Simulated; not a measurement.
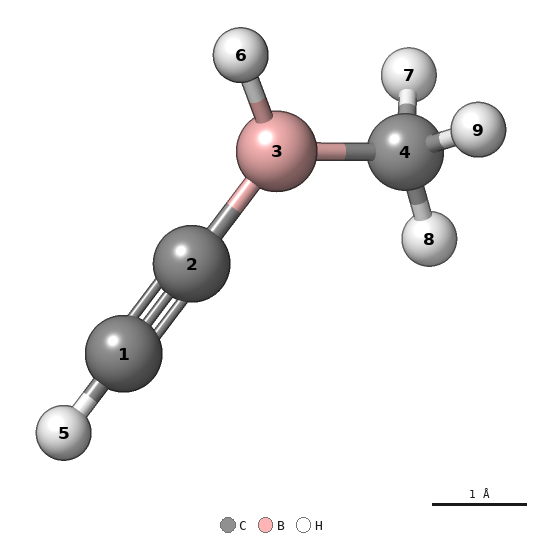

(Drawn from a calculation with the program.)

The view is orthographic, and the bar gives the scale. Geometry: moved along internal coordinates away from the minimum.

Reconstruct the coordinates (Å) as seen: x to the right, y up, z towards the viewer, origin at the mean of the atomic positions.

```xyz
9
C3H5B
C   -1.79  -1.59   0.36
C   -1.06  -0.62   0.33
B   -0.15   0.58   0.29
C    1.23   0.58  -0.43
H   -2.44  -2.43   0.39
H   -0.54   1.62   0.87
H    1.26   1.40  -1.16
H    1.48  -0.35  -0.94
H    2.01   0.82   0.30
```

Run time: the run behind this (9 atoms in its input) took 1.1 s (wall time) on 4 threads (processor not recorded). The program was a development build.
